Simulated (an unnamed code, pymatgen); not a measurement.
# An unknown phase: cell and symmetry from its lines

The list is the powder pattern of one crystalline phase, taken with neutrons of λ = 1.494 Å. It contains Ta and Cs. Its calculated density is 4.52 g/cm³.

Simulated with pymatgen: kinematic powder neutron diffraction, constant wavelength, bound coherent scattering lengths of natural elements, Lorentz factor 1/(sin² θ cos θ), nuclear scattering alone; no thermal factor. Listed are lines of intensity 2 or more between 2° and 35°.

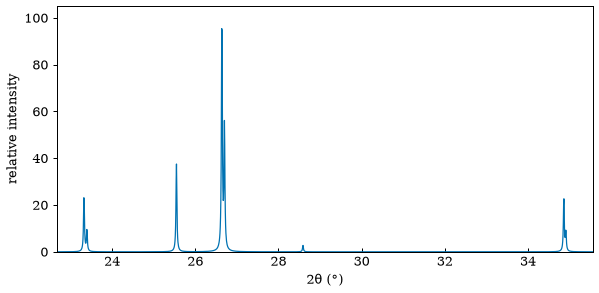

| 2θ (°) | d (Å) | I |
| --- | --- | --- |
| 23.323 | 3.6957 | 24.2 |
| 23.393 | 3.6847 | 8.8 |
| 25.546 | 3.3787 | 37.8 |
| 26.639 | 3.2424 | 100.0 |
| 26.701 | 3.2350 | 52.2 |
| 28.589 | 3.0254 | 2.8 |
| 34.862 | 2.4937 | 22.6 |
| 34.911 | 2.4903 | 8.3 |

**Task.** Index the lines, give the cell and say what the absences tell of the space group.

The lines index on orthorhombic axes, where 1/d² = h²/a² + k²/b² + l²/c². Least squares over the listed lines gives 1/a² = 0.021899, 1/b² = 0.013701 and 1/c² = 0.018413 Å⁻².

| 2θ (°) | 1/d² obs | hkl | 1/d² calc |
| --- | --- | --- | --- |
| 23.323 | 0.07322 | 021 | 0.07322 |
| 23.393 | 0.07365 | 002 | 0.07365 |
| 25.546 | 0.08760 | 200 | 0.08760 |
| 26.639 | 0.09512 | 121 | 0.09512 |
| 26.701 | 0.09555 | 102 | 0.09555 |
| 28.589 | 0.10925 | 112 | 0.10925 |
| 34.862 | 0.16081 | 221 | 0.16081 |
| 34.911 | 0.16125 | 202 | 0.16125 |

Cell: a = 6.7575 Å, b = 8.5433 Å, c = 7.3695 Å; volume 425.4 Å³. The axes may be named in another order, which changes the symbols below.

In the true structure no condition holds for general hkl: the lattice is primitive. Further conditions: hk0: h+k=2n (conditions on zones mark glide planes, those on rows screw axes). Absences alone leave P2_1mn, Pm2_1n and Pmmn; intensities must choose among them. Among the listed lines only 121 and 102 break h+k=2n, so the primitive lattice rests on few lines. The listed lines don't settle it: they also obey conditions that the true group lacks (for one, 0kl: k=2n; h0l: l=2n), since the lines that break them are weak, overlapped or out of range. Groups such as Pbcn, Pbca, Pbcb, P2_1cn, Pmcn, Pbc2_1, Pbcm and P2_1ca, each with conditions of its own, can't be excluded from this list.

The cell's mass is ρV/1.6605 = 1159 u, which 2 × Cs3Ta (579.66 u each) matches.

The pattern was computed from this structure, Cs3Ta, Pmmn (no. 59, origin choice 1):

| site | atom | x | y | z |
| --- | --- | --- | --- | --- |
| 2a | Ta | 1/2 | 1/2 | 0.3305 |
| 2b | Cs | 0 | 1/2 | 0.6300 |
| 4e | Cs | 1/2 | 0.2540 | 0.8257 |

A made-up structure: cell and coordinates come from a PBE relaxation of a made-up starting structure.

Wall times of the underlying runs (Cs3Ta), all on 4 threads of AMD EPYC 7B13 (Zen 3), shared host:

| program | run | level | atoms | k-mesh | cutoff | wall time |
| --- | --- | --- | --- | --- | --- | --- |
| pymatgen | neutron powder pattern | – | – | – | – | 1.3 s |
| unnamed code | cell relaxation | PBE | 8 | 4×3×4 | 420 eV | 36 s |

[A formula made up here can match a known compound.]
